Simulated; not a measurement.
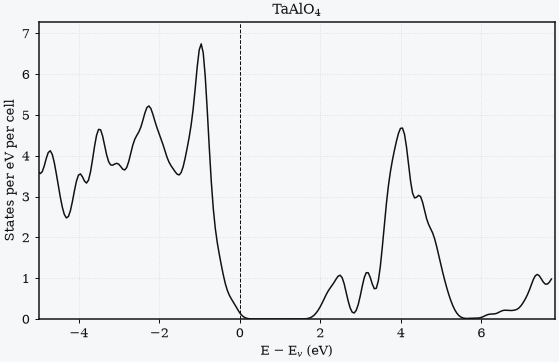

Density of states. Energies are counted from the top of the valence band. The curve is built from the levels of the k mesh with Gaussians 0.3 eV wide, which also blur the band edges.

System: TaAlO$_{4}$, space group Cmmm, 6 atoms in the cell, AlSbO4-65 type type.

```cif
data_structure
_symmetry_space_group_name_H-M 'P 1'
_symmetry_Int_Tables_number 1
_cell_length_a 4.5616
_cell_length_b 4.5616
_cell_length_c 2.9813
_cell_angle_alpha 90.000
_cell_angle_beta 90.000
_cell_angle_gamma 88.838
_cell_volume 62.02
loop_
_atom_site_label
_atom_site_type_symbol
_atom_site_fract_x
_atom_site_fract_y
_atom_site_fract_z
_atom_site_occupancy
Ta1 Ta 0.50000 0.50000 0.50000 1
Al1 Al 0.00000 0.00000 0.00000 1
O1 O 0.70096 0.70096 0.00000 1
O2 O 0.80818 0.19182 0.50000 1
O3 O 0.19182 0.80818 0.50000 1
O4 O 0.29904 0.29904 0.00000 1
```

DFT, PBEsol, plane waves, PAW, no spin polarisation, 6×6×10 k mesh, 420 eV cutoff, Fermi-Dirac smearing of 0.03 eV.

Question: Is there a gap at the Fermi level, and how wide?

Answer: There is a gap; over the k points computed it is 1.89 eV (direct among those points).

Question: Where is the tallest peak of the filled states in the window?

Answer: Within the window shown, the tallest peak of the filled states lies 1.0 eV under the valence-band top, at about 6.7 states per eV and cell.

Spin-orbit coupling is left out, which matters for Ta.

Time and hardware: the PBEsol single point behind this (6 atoms in its input) took 3.2 s on 2 threads of AMD EPYC 7R13 (Zen 3). Command: `dft run input.yaml --threads 2 --pin off --max-ram 20275MiB --backend cpu --events-out ev --progress --plain --runs-dir out`. The host was shared with other jobs. The program was a development build.
